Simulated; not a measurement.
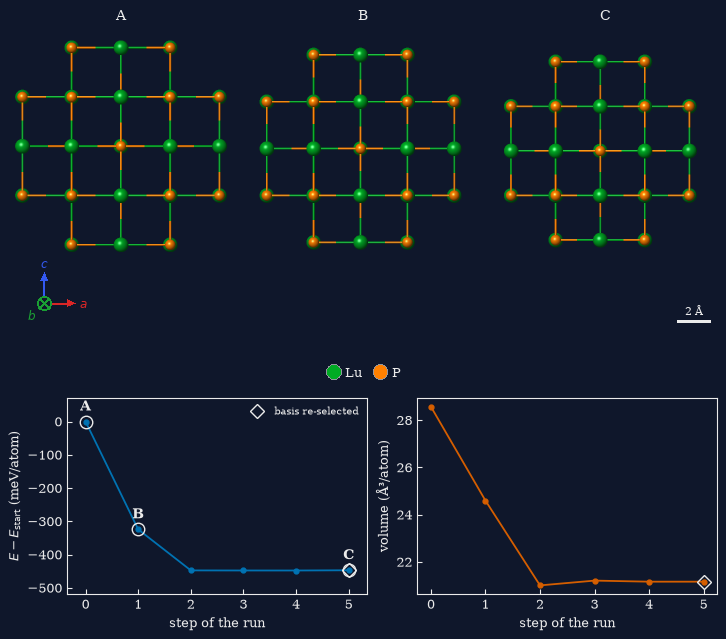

Frames of a relaxation of crystalline LuP (built on the rocksalt type), marked on the history of the run. A ball-and-stick model of the conventional cell (4 times the calculation's cell), seen along the b axis. Lengths and directions refer to the drawn axes.

The calculation used an electronic-structure code, DFT, PBE, plane waves, PAW. Settings: plane-wave cutoff 420 eV; k-point mesh 6 × 6 × 6; occupations fermi dirac; smearing width 0.02 eV; no spin polarisation; cell and atoms relaxed; force threshold 0.005 eV/Å.

What happens along the run?

The atoms keep their places relative to the cell (all moves are under 0.005 Å). The drawn cell changes as follows: a = b = c 6.114 → 5.532 Å (−9.5 %); the volume changes by −25.9 %. Among the contacts that change: Lu–P 3.057 → 2.766 Å. The space group stays Fm-3m (No. 225). After 4 accepted moves (5 points after the start) the energy has fallen by 447 meV per atom. All forces vanish by symmetry, so only the cell relaxes. Pressure: −15.03 GPa at the start and −0.03 GPa at the end. At 1 point the geometry stayed and the basis and grid were re-selected for the new cell (energy shift of 0.7 meV per atom at most each time). The run took 3.2 s on 2 threads of Arm Neoverse V2, with other jobs on the host, peak memory 0.32 GiB. From step 0 to 1: volume −13.9 %, energy −324 meV per atom. From step 1 to 5: volume −14.0 %, energy −123 meV per atom.
